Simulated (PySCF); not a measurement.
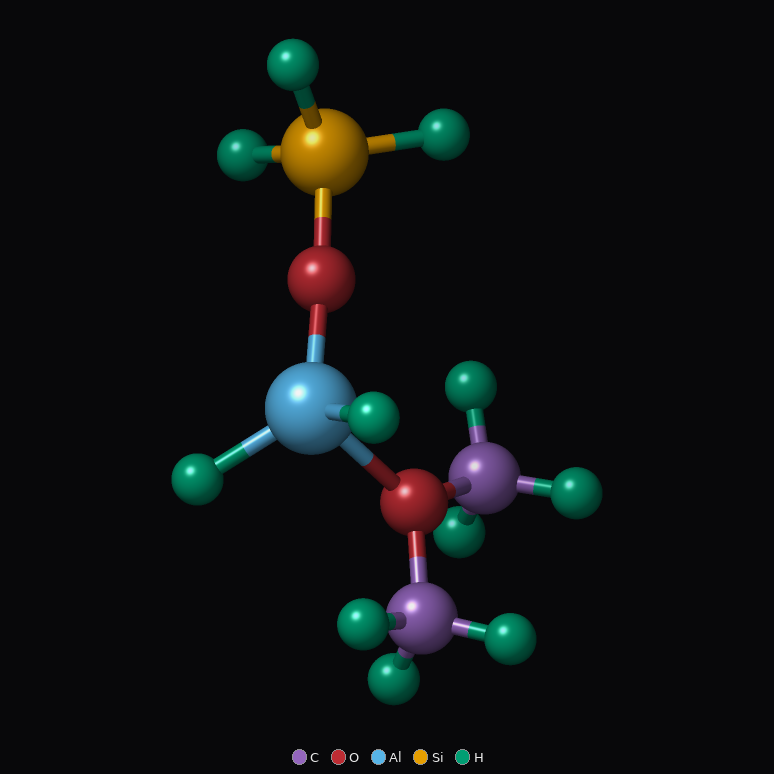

Computed geometry: GFN2-xTB optimisation. No frequency run is at hand to confirm it as a minimum. Level of theory: B3LYP/def2-SVPD, gas phase (PySCF 2.14.0). Excitations: vertical, linear response.

Predict the main results.

The species is C₂H₁₁AlO₂Si (`C[O+](C)[AlH2-][O][SiH3]`).
- dipole moment: 5.31 D
- HOMO energy (Kohn–Sham orbital): −6.87 eV
- LUMO energy (Kohn–Sham orbital): −0.17 eV
- HOMO–LUMO gap: 6.70 eV
- mean static polarisability: 87.4 bohr³
- lowest vertical singlet excitation: 5.99 eV
- its oscillator strength: 0.023
- brightest of the 8 lowest singlets: 7.08 eV
- its oscillator strength: 0.05

The geometry is semi-empirical. Around Al, Si such bond lengths and angles can be off by a tenth of an ångström or more and by several degrees, and values that hang on the shape move with them.

Time and hardware: the TDDFT B3LYP/def2-SVPD run behind this (17 atoms in its input) took 28 s (wall time) on one thread (processor not recorded).
